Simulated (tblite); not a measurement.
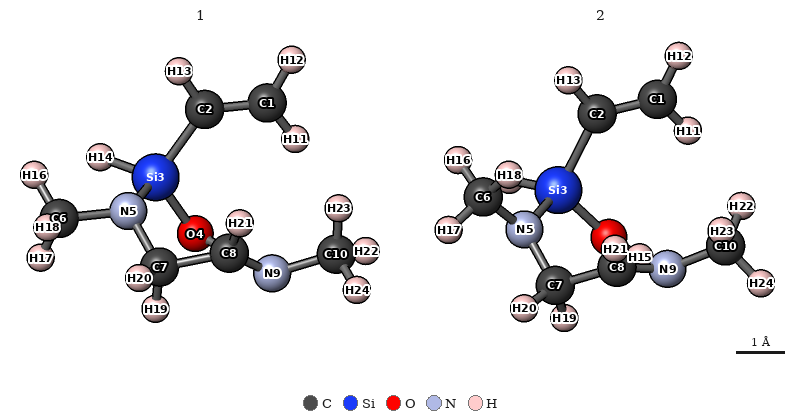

Two geometries of C$_{6}$H$_{14}$N$_{2}$OSi, drawn at one scale. One is the start of a relaxation, the other its converged end. The picture is a ball-and-stick view, seen at a tilt.

All numbers below come from GFN2-xTB geometry optimisation, gas phase in tblite 0.8.0. 

Which of the two is the end point?

Structure 2 is the relaxed one. Over 179 geometry steps the energy falls by 12.2 kcal/mol. The largest move after the best rigid fit is that of H18, 1.72 Å. By element the largest moves are H 1.72 Å, C 0.79 Å, N 0.52 Å, Si 0.36 Å, O 0.32 Å. Among the contacts that change: C2–Si3 1.821 → 1.894 Å, Si3–O4 1.660 → 1.619 Å, N5–C6 1.478 → 1.439 Å, N9–C10 1.465 → 1.429 Å. Among the angles between lasting bonds that change: C8–N9–C10 113.4° → 120.9°, C6–N5–C7 107.8° → 115.2°, C8–C7–H20 104.9° → 110.7°. Among other motions, groups turn about N9–C10 by about 35°. The run took 3.2 s on 1 thread of Arm Neoverse N1, on a shared host.
